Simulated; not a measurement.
# Y on Ni(111): change of the work function, part 2 of 4

Aim: the work function of Ni(111) at several coverages of Y (fcc site), and the dipole that each adsorbate carries.

Plane-wave DFT, PBE, built-in PAW.

So far: The starting structure; The clean slab.

## 2. The clean slab (continued)

Site moment by atom:

```tsv
atom	site moment (μB)
Ni1	0.697
Ni2	0.716
Ni3	0.717
Ni4	0.701
```

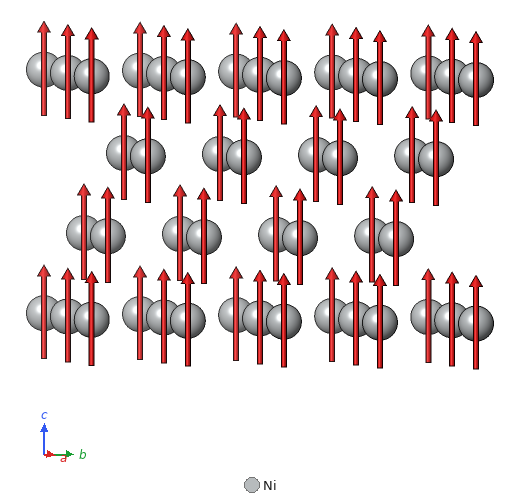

Site moment as arrows, the longest 0.717 μB. Up and down stand for the sign. Arrows give size and sign along the axis of quantisation, drawn up and down the page. 2×4×1 cells are drawn. Some periodic images of atoms are drawn too.

The relaxation took 3 steps and lowered the energy by 0.0021 eV; the largest force on the free atoms ends at 0.0025 eV/Å.

The work function of the upper face is 5.07 eV.

## 3. The covered slab, k-mesh 4×4×1, coverage 0.111 ML

System of this step: YNi36 (Y/Ni(111)). The cell holds 37 atoms: 36 Ni and 1 Y. Cell: a = 7.467 Å, b = 7.467 Å, c = 26.960 Å, α = 90.0°, β = 90.0°, γ = 60.0°. Vacuum lies along c.

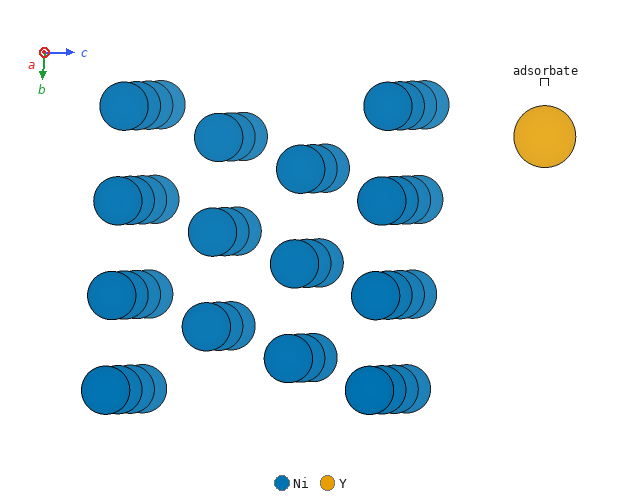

The cell of this step (nickel blue, yttrium orange). Some periodic images of atoms are drawn too.

The clean slab as it ended is repeated in the plane and the adsorbate is set on one face; the cell's size fixes the coverage, and the k-mesh shrinks with it to keep the sampling density about even. Adsorbate and upper layers relax, since the dipole depends on the height.

Input file input.yaml:

```yaml
crystal:
  lattice:
    - [7.4670476093, 0.0, 0.0]
    - [3.7335238046, 6.4666529209, 0.0]
    - [0.0, 0.0, 26.9603759337]
  atoms:
    - { symbol: Ni, position: [0.0, 0.0, 0.3338232383], spin: 0.7 }
    - { symbol: Ni, position: [0.1111111111, 0.1111111111, 0.4092032312], spin: 0.72 }
    - { symbol: Ni, position: [0.2222222222, 0.2222222222, 0.4843325369], spin: 0.72 }
    - { symbol: Ni, position: [0.0, 0.0, 0.558707574], spin: 0.7 }
    - { symbol: Ni, position: [0.0, 0.3333333333, 0.3338232383], spin: 0.7 }
    - { symbol: Ni, position: [0.1111111111, 0.4444444444, 0.4092032312], spin: 0.72 }
    - { symbol: Ni, position: [0.2222222222, 0.5555555556, 0.4843325369], spin: 0.72 }
    - { symbol: Ni, position: [0.0, 0.3333333333, 0.558707574], spin: 0.7 }
    - { symbol: Ni, position: [0.0, 0.6666666667, 0.3338232383], spin: 0.7 }
    - { symbol: Ni, position: [0.1111111111, 0.7777777778, 0.4092032312], spin: 0.72 }
    - { symbol: Ni, position: [0.2222222222, 0.8888888889, 0.4843325369], spin: 0.72 }
    - { symbol: Ni, position: [0.0, 0.6666666667, 0.558707574], spin: 0.7 }
    - { symbol: Ni, position: [0.3333333333, 0.0, 0.3338232383], spin: 0.7 }
    - { symbol: Ni, position: [0.4444444444, 0.1111111111, 0.4092032312], spin: 0.72 }
    - { symbol: Ni, position: [0.5555555556, 0.2222222222, 0.4843325369], spin: 0.72 }
    - { symbol: Ni, position: [0.3333333333, 0.0, 0.558707574], spin: 0.7 }
    - { symbol: Ni, position: [0.3333333333, 0.3333333333, 0.3338232383], spin: 0.7 }
    - { symbol: Ni, position: [0.4444444444, 0.4444444444, 0.4092032312], spin: 0.72 }
    - { symbol: Ni, position: [0.5555555556, 0.5555555556, 0.4843325369], spin: 0.72 }
    - { symbol: Ni, position: [0.3333333333, 0.3333333333, 0.558707574], spin: 0.7 }
    - { symbol: Ni, position: [0.3333333333, 0.6666666667, 0.3338232383], spin: 0.7 }
    - { symbol: Ni, position: [0.4444444444, 0.7777777778, 0.4092032312], spin: 0.72 }
    - { symbol: Ni, position: [0.5555555556, 0.8888888889, 0.4843325369], spin: 0.72 }
    - { symbol: Ni, position: [0.3333333333, 0.6666666667, 0.558707574], spin: 0.7 }
    - { symbol: Ni, position: [0.6666666667, 0.0, 0.3338232383], spin: 0.7 }
    - { symbol: Ni, position: [0.7777777778, 0.1111111111, 0.4092032312], spin: 0.72 }
    - { symbol: Ni, position: [0.8888888889, 0.2222222222, 0.4843325369], spin: 0.72 }
    - { symbol: Ni, position: [0.6666666667, 0.0, 0.558707574], spin: 0.7 }
    - { symbol: Ni, position: [0.6666666667, 0.3333333333, 0.3338232383], spin: 0.7 }
    - { symbol: Ni, position: [0.7777777778, 0.4444444444, 0.4092032312], spin: 0.72 }
    - { symbol: Ni, position: [0.8888888889, 0.5555555556, 0.4843325369], spin: 0.72 }
    - { symbol: Ni, position: [0.6666666667, 0.3333333333, 0.558707574], spin: 0.7 }
    - { symbol: Ni, position: [0.6666666667, 0.6666666667, 0.3338232383], spin: 0.7 }
    - { symbol: Ni, position: [0.7777777778, 0.7777777778, 0.4092032312], spin: 0.72 }
    - { symbol: Ni, position: [0.8888888889, 0.8888888889, 0.4843325369], spin: 0.72 }
    - { symbol: Ni, position: [0.6666666667, 0.6666666667, 0.558707574], spin: 0.7 }
    - { symbol: "Y", position: [0.1111111111, 0.1111111111, 0.6661767617] }
magnetization:
  spin_polarized: true
kpoints:
  mp_grid: { grid: [4, 4, 1] }
hamiltonian:
  xc: pbe
scf:
  occupations: { method: fermi_dirac, width: 0.1 }
  convergence: { dr2_threshold: 1.0e-08 }
efield:
  axis: 3
  dipole_correction: true
  ramp_position: 0.97
  ramp_width: 0.06
relax:
  f_tol: 0.02
  max_steps: 60
  constraints:
    - { sites: [0, 1, 4, 5, 8, 9, 12, 13, 16, 17, 20, 21, 24, 25, 28, 29, 32, 33] }
output:
  write_potential: true
  write_density: true
  volumetric_format: npy
```

Started as:

```sh
> dft run input.yaml --threads 4 --pin off --max-ram 16384MiB --backend cpu --events-out ev --progress --plain --runs-dir out
```

Numbers of over 12 decimals in the logs are rounded to 6 here.

What it wrote:

```text
[...]
Crystal: 37 atoms, lattice volume = 1301.830 Å³
Basis set: ecut = 420 eV, 25495 PW (Γ), exchange–correlation on 100×100×384 points (8 copies of the dense FFT grid, shifted against one another)
Bands: 411, of which v1, the nominal top of the filled ones, is band 330 counted from 1 (329 counted from 0)
Symmetry: 6 space group operations
k-points: 4 of 16 (time reversal used)
[...]
Starting moments: Σ|m| = 25.56 μB on 36 of 37 sites
[...]
SCF iter   1: F=—  HF=-214036.829662 eV  |F-HF|=—  |Δ(HF+E_count)|=         —  Δρ=2.41e-2 (↑1.16e-2 ↓2.41e-2)  dr2=7.04e1  dr2_m=1.90e0  M=26.341 μB ∫|m|=27.872 μB  β_m=1.00  ethr=3.10e-3  p=0.000 e·Å  D=3.80e-6 V/Å  ΔV_dip=-0.00 eV  dr2_dipole=1.22e1  V_vac-E_F(+/−)=7.10/7.10 eV  ⟨swp⟩=8.2  Hψ=15576  notcnv=0  defer=340
[...]
SCF iter  25: F=-214066.998653 eV  HF=-214066.998653 eV  |F-HF|=6.02e-9  |Δ(HF+E_count)|=   5.68e-9  Δρ=4.68e-7 (↑2.26e-7 ↓4.68e-7)  dr2=7.18e-9  dr2_m=5.26e-10  M=22.885 μB ∫|m|=27.046 μB  ethr=1.46e-12  p=0.556 e·Å  D=7.73e-2 V/Å  ΔV_dip=-2.08 eV  dr2_dipole=1.29e-9  V_vac-E_F(+/−)=2.99/5.08 eV  ⟨swp⟩=8.1  Hψ=18321  notcnv=0
SCF 1 converged in 25 iterations: F = -214066.998653 eV  dr2 = 7.18e-9
[...]
relax step   1: F+E_penalty+E_count = -214066.99865320 eV  Δ(F+E_penalty+E_count) = +0.000e0 eV  max|allowed force component| = 3.013e0 eV/Å  Δτ_max = 0.0000 Å  (25 SCF iters, accepted)
[...]
SCF iter  20: F=-214067.673461 eV  HF=-214067.673461 eV  |F-HF|=4.95e-10  |Δ(HF+E_count)|=   2.97e-9  Δρ=2.17e-7 (↑5.88e-8 ↓2.17e-7)  dr2=2.69e-9  dr2_m=1.37e-10  M=22.771 μB ∫|m|=26.769 μB  ethr=1.00e-12  p=0.603 e·Å  D=8.38e-2 V/Å  ΔV_dip=-2.26 eV  dr2_dipole=8.72e-10  V_vac-E_F(+/−)=2.82/5.08 eV  ⟨swp⟩=6.0  Hψ=18778  notcnv=0
SCF 2 converged in 20 iterations: F = -214067.673461 eV  dr2 = 2.69e-9
relax step   2: F+E_penalty+E_count = -214067.67346115 eV  Δ(F+E_penalty+E_count) = -6.748e-1 eV  max|allowed force component| = 3.183e0 eV/Å  Δτ_max = 0.1976 Å  (20 SCF iters, accepted)
SCF iter   1: F=—  HF=-214068.405969 eV  |F-HF|=—  |Δ(HF+E_count)|=         —  Δρ=2.25e-3 (↑2.24e-3 ↓2.25e-3)  dr2=3.20e-1  dr2_m=3.37e-2  M=22.503 μB ∫|m|=26.497 μB  β_m=1.00  ethr=2.28e-4  p=0.603 e·Å  D=8.38e-2 V/Å  ΔV_dip=-2.26 eV  dr2_dipole=2.82e-2  V_vac-E_F(+/−)=2.84/5.10 eV  ⟨swp⟩=4.9  Hψ=7018  notcnv=0  defer=338
[...]
SCF iter  20: F=-214068.355123 eV  HF=-214068.355123 eV  |F-HF|=2.36e-9  |Δ(HF+E_count)|=   2.82e-9  Δρ=9.95e-8 (↑8.00e-8 ↓9.95e-8)  dr2=2.57e-10  dr2_m=2.84e-11  M=22.439 μB ∫|m|=26.365 μB  ethr=1.00e-12  p=0.657 e·Å  D=9.14e-2 V/Å  ΔV_dip=-2.46 eV  dr2_dipole=1.03e-11  V_vac-E_F(+/−)=2.61/5.08 eV  ⟨swp⟩=6.1  Hψ=17803  notcnv=0
SCF 3 converged in 20 iterations: F = -214068.355123 eV  dr2 = 2.57e-10
relax step   3: F+E_penalty+E_count = -214068.35512255 eV  Δ(F+E_penalty+E_count) = -6.817e-1 eV  max|allowed force component| = 2.900e0 eV/Å  Δτ_max = 0.1936 Å  (20 SCF iters, accepted)
[...]
relax step   4: F+E_penalty+E_count = -214068.87999504 eV  Δ(F+E_penalty+E_count) = -5.249e-1 eV  max|allowed force component| = 1.841e0 eV/Å  Δτ_max = 0.1972 Å  (15 SCF iters, accepted)
[...]
relax step   5: F+E_penalty+E_count = -214069.10496246 eV  Δ(F+E_penalty+E_count) = -2.250e-1 eV  max|allowed force component| = 3.071e-1 eV/Å  Δτ_max = 0.1949 Å  (15 SCF iters, accepted)
[...]
relax step   6: F+E_penalty+E_count = -214069.15697188 eV  Δ(F+E_penalty+E_count) = -5.201e-2 eV  max|allowed force component| = 2.312e-1 eV/Å  Δτ_max = 0.1219 Å  (14 SCF iters, accepted)
[...]
relax step   7: F+E_penalty+E_count = -214069.17341543 eV  Δ(F+E_penalty+E_count) = -1.644e-2 eV  max|allowed force component| = 8.153e-2 eV/Å  Δτ_max = 0.0361 Å  (15 SCF iters, accepted)
SCF iter   1: F=—  HF=-214069.174618 eV  |F-HF|=—  |Δ(HF+E_count)|=         —  Δρ=3.81e-4 (↑2.38e-4 ↓3.81e-4)  dr2=3.31e-3  dr2_m=6.25e-4  M=21.741 μB ∫|m|=25.529 μB  β_m=1.00  ethr=4.58e-6  p=0.677 e·Å  D=9.41e-2 V/Å  ΔV_dip=-2.54 eV  dr2_dipole=2.96e-4  V_vac-E_F(+/−)=2.54/5.08 eV  ⟨swp⟩=3.0  Hψ=5903  notcnv=0  defer=362
[...]
SCF iter  13: F=-214069.174499 eV  HF=-214069.174499 eV  |F-HF|=4.54e-9  |Δ(HF+E_count)|=  4.66e-10  Δρ=4.16e-7 (↑6.24e-8 ↓4.16e-7)  dr2=4.07e-9  dr2_m=4.93e-10  M=21.745 μB ∫|m|=25.532 μB  ethr=1.00e-12  p=0.677 e·Å  D=9.41e-2 V/Å  ΔV_dip=-2.54 eV  dr2_dipole=4.59e-10  V_vac-E_F(+/−)=2.54/5.07 eV  ⟨swp⟩=6.4  Hψ=18658  notcnv=0
SCF 8 converged in 13 iterations: F = -214069.174499 eV  dr2 = 4.07e-9
relax step   8: F+E_penalty+E_count = -214069.17449891 eV  Δ(F+E_penalty+E_count) = -1.083e-3 eV  max|allowed force component| = 1.473e-2 eV/Å  Δτ_max = 0.0095 Å  (13 SCF iters, accepted)
NSCF: frozen V_eff on 4 k-points
[...]
SCF converged after 13 iterations
Magnetization: 21.7448 μB (340.3724 up, 318.6276 down)
Absolute magnetization: 25.5578 μB (∫|ρ↑−ρ↓|, with the PAW one-centre terms)
[...]
Per-site moments (μB) at R_I (Å): [(0.702177, 1.026719), (0.712271, 1.020931), (0.660628, 1.018611), (0.308426, 1.011292), (0.702177, 1.026719), (0.708519, 1.018611), (0.686552, 1.020533), (0.308426, 1.011292), (0.707795, 1.026719), (0.708519, 1.018611), (0.660628, 1.018611), (0.635053, 1.014767), (0.702177, 1.026719), (0.708519, 1.018611), (0.686552, 1.020533), (0.308426, 1.011292), (0.692687, 1.026719), (0.713739,  [...]
Free energy (F): -214069.174499 eV
[...]
Internal energy: -214067.087021 eV  (E = F + TS)
E sigma→0 (E₀):  -214068.130760 eV
Entropy (-TS):   -2.087478 eV (-56.418 meV/atom)
Fermi energy:    3.203000 eV
Dipole field:    D = 0.094120 V/Å  (p = 0.677131 e·Å, saw-weighted, corrected)
Work function:   Φ+ = 2.5370 eV   Φ− = 5.0745 eV
[...]
--- Forces (eV/Å), atoms counted from 1 ---
  atom   1  Ni     0.00508497     0.00293581     0.15559799
  atom   2  Ni    -0.00000000     0.00000000    -0.13636319
  atom   3  Ni    -0.00769700    -0.00444386     0.01272501
  atom   4  Ni    -0.01065293    -0.00615047     0.00143327
  atom   5  Ni     0.00000000    -0.00587162     0.15559799
  atom   6  Ni     0.03367780     0.04257302    -0.14062042
  atom   7  Ni    -0.00411263     0.00237443    -0.00062902
  atom   8  Ni    -0.00000000     0.01230094     0.00143327
  atom   9  Ni    -0.00357659     0.00206494     0.15308862
  atom  10  Ni    -0.02003042    -0.05045234    -0.14062042
  atom  11  Ni    -0.00000000     0.00888773     0.01272501
  atom  12  Ni     0.00081664    -0.00047149    -0.00210088
  atom  13  Ni    -0.00508497     0.00293581     0.15559799
  atom  14  Ni     0.05370822     0.00787932    -0.14062042
  atom  15  Ni     0.00000000    -0.00474886    -0.00062902
  atom  16  Ni     0.01065293    -0.00615047     0.00143327
  atom  17  Ni     0.00338686     0.00195541     0.15278766
  atom  18  Ni     0.00000000     0.00000000    -0.03179816
  atom  19  Ni     0.00411263     0.00237443    -0.00062902
  atom  20  Ni     0.00036944     0.00021330    -0.00727026
  atom  21  Ni     0.00000000    -0.00391081     0.15278766
  atom  22  Ni     0.02003042    -0.05045234    -0.14062042
  atom  23  Ni     0.00073769    -0.00042590    -0.00143294
  atom  24  Ni     0.00000000    -0.00042660    -0.00727026
  atom  25  Ni     0.00000000    -0.00412989     0.15308862
  atom  26  Ni    -0.05370822     0.00787932    -0.14062042
  atom  27  Ni     0.00769700    -0.00444386     0.01272501
  atom  28  Ni    -0.00000000     0.00094297    -0.00210088
  atom  29  Ni    -0.00338686     0.00195541     0.15278766
  atom  30  Ni    -0.03367780     0.04257302    -0.14062042
  atom  31  Ni    -0.00000000     0.00085181    -0.00143294
  atom  32  Ni    -0.00036944     0.00021330    -0.00727026
  atom  33  Ni     0.00357659     0.00206494     0.15308862
  atom  34  Ni    -0.00000000    -0.00000000    -0.36603173
  atom  35  Ni    -0.00073769    -0.00042590    -0.00143294
  atom  36  Ni    -0.00081664    -0.00047149    -0.00210088
  atom  37  Y     -0.00000000    -0.00000000    -0.01473339
  max |Σ_I F_I| component: 5.06e-5 eV/Å
--- Band table (eV; the first three rows and the last of 8) ---
  k-point 0 ↑: bands = [... 326 lower, 2.4469, 2.4484, 2.4601, 2.4601, 2.4679, 2.4803, 2.4854, 2.4854, ... 77 higher]
  k-point 1 ↑: bands = [... 326 lower, 2.5535, 2.5536, 2.5800, 2.5863, 2.6034, 2.6072, 2.6161, 2.6234, ... 77 higher]
  k-point 2 ↑: bands = [... 326 lower, 2.5960, 2.6016, 2.6096, 2.6099, 2.6229, 2.6693, 2.6740, 2.6845, ... 77 higher]
  k-point 3 ↓: bands = [... 326 lower, 3.3708, 3.3970, 3.4156, 3.4212, 3.4372, 3.4536, 3.4631, 3.4918, ... 77 higher]
--- Relaxed structure (8 steps of the walk, 8 accepted, 0 SCFs on fresh bases) ---
  F+E_penalty+E_count = -214069.17449891 eV   max|allowed force component| = 1.473e-2 eV/Å
  atoms:
    - { symbol: Ni, position: [1.1111113280699718e-11, 1.111111328069972e-11, 0.3338232383] }
    - { symbol: Ni, position: [0.111111, 0.111111, 0.4092032312] }
    - { symbol: Ni, position: [0.222721, 0.222721, 0.483774] }
    - { symbol: Ni, position: [-0.00263544, -0.00263544, 0.558087] }
    - { symbol: Ni, position: [1.1111084274872951e-11, 0.333333, 0.3338232383] }
    - { symbol: Ni, position: [0.111111, 0.444444, 0.4092032312] }
    - { symbol: Ni, position: [0.222451, 0.555441, 0.485374] }
    - { symbol: Ni, position: [-0.00263544, 0.338604, 0.558087] }
    - { symbol: Ni, position: [-2.2222224060897133e-11, 0.666667, 0.3338232383] }
    - { symbol: Ni, position: [0.111111, 0.777778, 0.4092032312] }
    - { symbol: Ni, position: [0.222721, 0.887892, 0.483774] }
    - { symbol: Ni, position: [-0.000551402, 0.666942, 0.559938] }
    - { symbol: Ni, position: [0.333333, 1.111111328069972e-11, 0.3338232383] }
    - { symbol: Ni, position: [0.444444, 0.111111, 0.4092032312] }
    - { symbol: Ni, position: [0.555441, 0.222451, 0.485374] }
    - { symbol: Ni, position: [0.338604, -0.00263544, 0.558087] }
    - { symbol: Ni, position: [0.333333, 0.333333, 0.3338232383] }
    - { symbol: Ni, position: [0.444444, 0.444444, 0.4092032312] }
    - { symbol: Ni, position: [0.555441, 0.555441, 0.485374] }
    - { symbol: Ni, position: [0.332771, 0.332771, 0.560774] }
    - { symbol: Ni, position: [0.333333, 0.666667, 0.3338232383] }
    - { symbol: Ni, position: [0.444444, 0.777778, 0.4092032312] }
    - { symbol: Ni, position: [0.557971, 0.887681, 0.483922] }
    - { symbol: Ni, position: [0.332771, 0.667792, 0.560774] }
    - { symbol: Ni, position: [0.666667, -2.22222043069289e-11, 0.3338232383] }
    - { symbol: Ni, position: [0.777778, 0.111111, 0.4092032312] }
    - { symbol: Ni, position: [0.887892, 0.222721, 0.483774] }
    - { symbol: Ni, position: [0.666942, -0.000551402, 0.559938] }
    - { symbol: Ni, position: [0.666667, 0.333333, 0.3338232383] }
    - { symbol: Ni, position: [0.777778, 0.444444, 0.4092032312] }
    - { symbol: Ni, position: [0.887681, 0.557971, 0.483922] }
    - { symbol: Ni, position: [0.667792, 0.332771, 0.560774] }
    - { symbol: Ni, position: [0.666667, 0.666667, 0.3338232383] }
    - { symbol: Ni, position: [0.777778, 0.777778, 0.4092032312] }
    - { symbol: Ni, position: [0.887681, 0.887681, 0.483922] }
    - { symbol: Ni, position: [0.666942, 0.666942, 0.559938] }
    - { symbol: Y, position: [0.111111, 0.111111, 0.632832] }
```

The job ended after 52 min (4 threads of Arm Neoverse V1, shared host; peak memory 10 GiB).

Step by step:

```tsv
step	energy less that of the first step (eV)	largest force component (eV/Å)
1	0.0000	3.0133
2	-0.6748	3.1830
3	-1.3565	2.8999
4	-1.8813	1.8414
5	-2.1063	0.3071
6	-2.1583	0.2312
7	-2.1748	0.0815
8	-2.1758	0.0147
```

The run keeps the 6 symmetry operations that it works with, so distortions that break them were not tested.

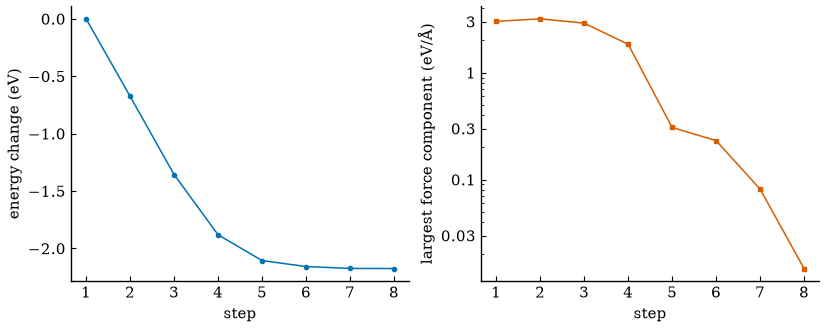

Energy and largest force along the relaxation.

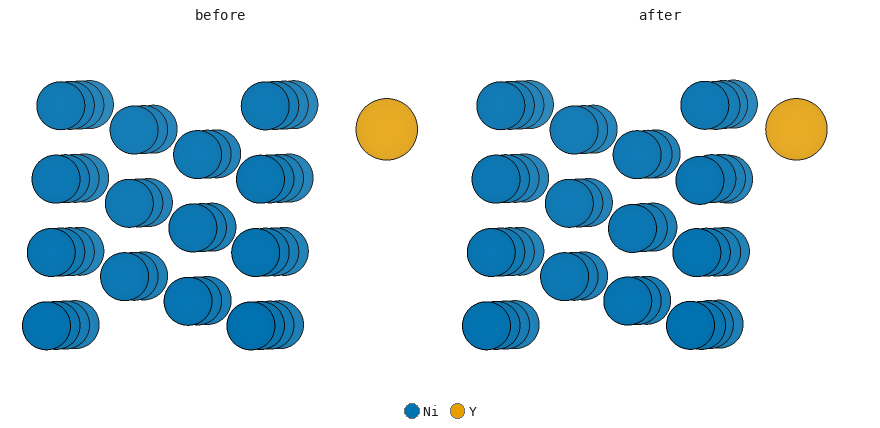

The structure before and after the relaxation, drawn at the same scale.

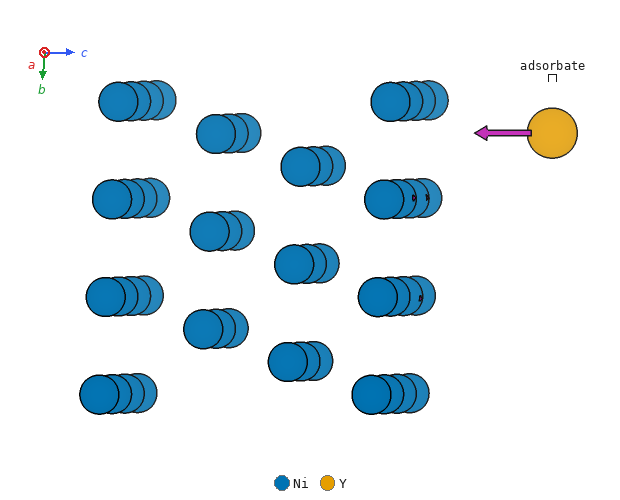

Displacements in the relaxation, exaggerated; the longest in the cell stands for 0.90 Å. Some periodic images of atoms are drawn too.

The atoms that moved most (Å):

```tsv
atom	dx	dy	dz	length
Y37	0.000	0.000	-0.899	0.899
Ni20	-0.006	-0.004	0.056	0.056
Ni32	0.006	-0.004	0.056	0.056
Ni24	0.000	0.007	0.056	0.056
Ni16	0.030	-0.017	-0.017	0.038
Ni4	-0.030	-0.017	-0.017	0.038
Ni8	0.000	0.034	-0.017	0.038
Ni28	0.000	-0.004	0.033	0.033
```

The relaxed structure:

```
Ni Y
1.0
     7.46705    0.00000    0.00000
     3.73352    6.46665    0.00000
     0.00000    0.00000   26.96038
Ni Y
36 1
Cartesian
  0.0000 0.0000 9.0000
  1.2445 0.7185 11.0323
  2.4946 1.4403 13.0427
  -0.0295 -0.0170 15.0462
  1.2445 2.1556 9.0000
  2.4890 2.8741 11.0323
  3.7348 3.5918 13.0859
  1.2445 2.1896 15.0462
  2.4890 4.3111 9.0000
  3.7335 5.0296 11.0323
  4.9780 5.7417 13.0427
  2.4859 4.3129 15.0961
  2.4890 0.0000 9.0000
  3.7335 0.7185 11.0323
  4.9780 1.4385 13.0859
  2.5185 -0.0170 15.0462
  3.7335 2.1556 9.0000
  4.9780 2.8741 11.0323
  6.2213 3.5918 13.0859
  3.7272 2.1519 15.1187
  4.9780 4.3111 9.0000
  6.2225 5.0296 11.0323
  7.4806 5.7403 13.0467
  4.9780 4.3184 15.1187
  4.9780 0.0000 9.0000
  6.2225 0.7185 11.0323
  7.4615 1.4403 13.0427
  4.9780 -0.0036 15.0961
  6.2225 2.1556 9.0000
  7.4670 2.8741 11.0323
  8.7116 3.6082 13.0467
  6.2288 2.1519 15.1187
  7.4670 4.3111 9.0000
  8.7116 5.0296 11.0323
  9.9425 5.7403 13.0467
  7.4701 4.3129 15.0961
  1.2445 0.7185 17.0614
```

Numbers from this step:

```yaml
energy_at_zero_smearing: -214068.1308 eV
total_moment: 21.74 μB
work_function_upper_face: 2.537 eV
work_function_lower_face: 5.075 eV
dipole_along_the_normal: 0.6771 e·Å
step_between_the_vacuum_levels: -2.537 eV
```

[end of part 2 of 4]

[Logs are printed without paths, hosts, clocks, repeated set-up lines and the standing remarks that a program may print on its own settings, such as how far it seeks lower states.]

[Hosts, paths, dates, database ids (printed as entryN), source tags and the programs' standing remarks are cut or masked in the printed files.]

[Maps of the electrostatic potential energy from the program leave out the sawtooth potential of an applied field or a dipole correction, so their vacuum need not be flat; planar profiles and work functions include it.]
